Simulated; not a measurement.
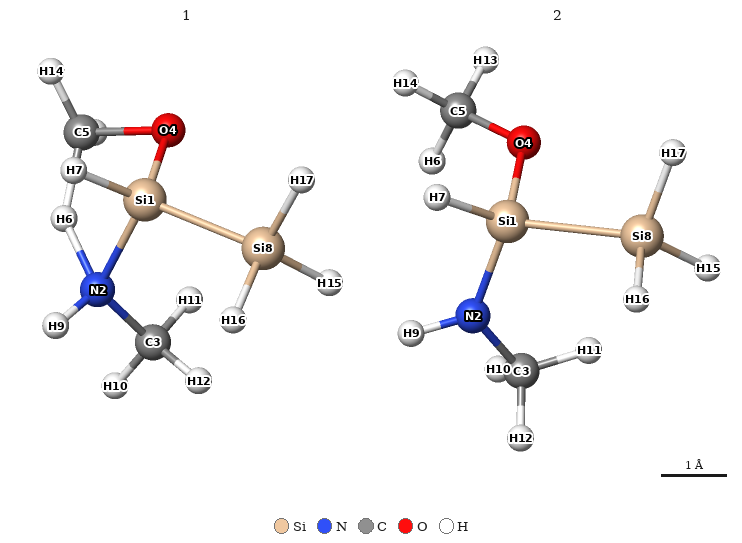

Two geometries of C₂H₁₁NOSi₂ (started from a transition state, displaced along its imaginary mode), drawn at one scale. One is the start of a relaxation, the other its converged end. The picture is a ball-and-stick view, seen from a free direction.

These are results of RKS PBE0-D4/def2-TZVP, not measurements. Settings: force threshold 0.005 eV/Å; at most 200 steps.

Which geometry has the lower energy?

Answer. Structure 2 is the relaxed one. After 26 accepted moves (28 points after the start) the energy has fallen by 53.7 kcal/mol. The largest force component goes from 2.2 to 0.0047 eV/Å. The line search rejected the trial steps at points 6, 10 of the run, counted from 0. The atom that moves furthest after the best rigid fit is H6 (1.40 Å). Largest moves by element: H 1.40 Å, C 0.49 Å, N 0.47 Å, Si 0.36 Å, O 0.33 Å. Near-neighbour distances that change, for instance: N2–H6 1.348 → 3.110 Å, Si1–H6 1.956 → 2.967 Å, Si1–C5 2.323 → 2.685 Å, C5–H6 1.411 → 1.096 Å. Bond angles that change, for instance: Si1–O4–C5 95.7° → 122.6°, N2–Si1–O4 104.3° → 115.0°, O4–Si1–Si8 113.2° → 102.8°. Among other motions, groups turn about O4–C5 by about 40°.

The PBE0-D4/def2-TZVP run behind this (17 atoms in its input) took 56 s of wall time on one NVIDIA H100 GPU, with 3 threads (processor not recorded). The GPU was shared, and the program was a development build.
